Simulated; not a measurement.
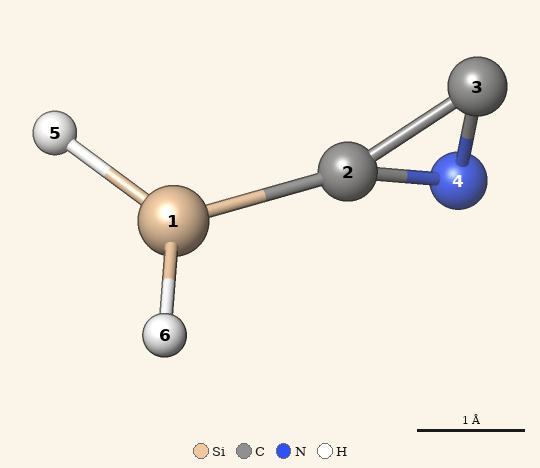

The view is orthographic, and the bar gives the scale. The species has charge +1 and is a spin singlet. The geometry was computed by an optimisation with PBE0-D4/def2-TZVP. No frequency run is at hand to confirm it as a minimum.

Reconstruct the coordinates (Å) as seen: x to the right, y up, z towards the viewer, origin at the mean of the atomic positions.

```xyz
6
C2H2NSi
Si  -0.99  -0.31   0.29
C    0.64   0.15  -0.24
C    1.85   0.95  -0.07
N    1.67   0.07  -1.05
H   -2.10   0.51  -0.22
H   -1.07  -1.38   1.29
```

The PBE0-D4/def2-TZVP relaxation behind this (6 atoms in its input) took 20 s (wall time) on 2 threads of Arm Neoverse V2. The host was shared with other jobs. The program was a development build.
